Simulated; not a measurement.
# Breaking a chain at one bond: linear Pd chain

Runs of a linear Pd chain, by RPBE; each point is a run of its own. The vertical scale is logarithmic.

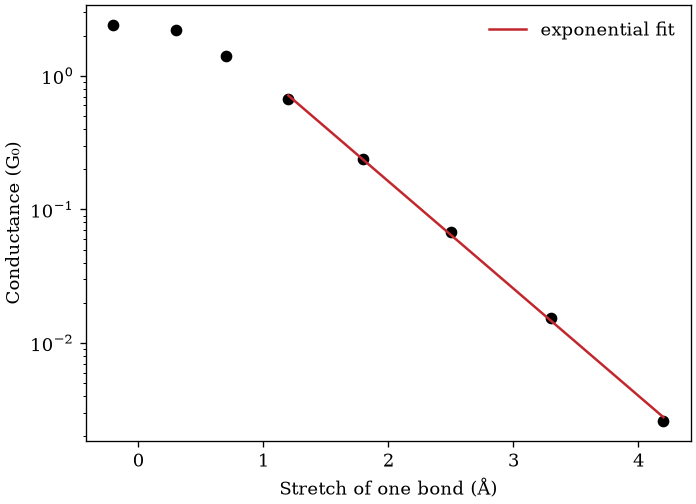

With the bond near its usual length the chain conducts 2.41 G₀; stretched by 4.2 Å it has 0.0026 G₀ left. Beyond 0.9 Å of stretch the conductance falls by a factor e for every 0.54 Å, which is a decay of β = 1.85 per Å. Single conductances are uncertain: the largest of the program's own error estimates, for steps of the potential in the leads, reaches 31 %, and others add to it.

| Stretch of one bond (Å) | Conductance (G₀) |
| --- | --- |
| −0.2 | 2.4 |
| 0.3 | 2.2 |
| 0.7 | 1.4 |
| 1.2 | 0.67 |
| 1.8 | 0.24 |
| 2.5 | 0.068 |
| 3.3 | 0.016 |
| 4.2 | 0.0026 |

Unless a measurement is named, the values are calculated.

Measured cost of this study's runs, whether or not they are used above (SCF, transmission and DOS, RPBE, spin-polarised, Pd, 12 atoms, cutoff 420 eV), all on 4 threads of Arm Neoverse V2, shared host:

| k-mesh | runs | wall time |
| --- | --- | --- |
| 1×1×5 | 1 | 2 min |
| 1×1×4 | 7 | 2 to 3.1 min each |
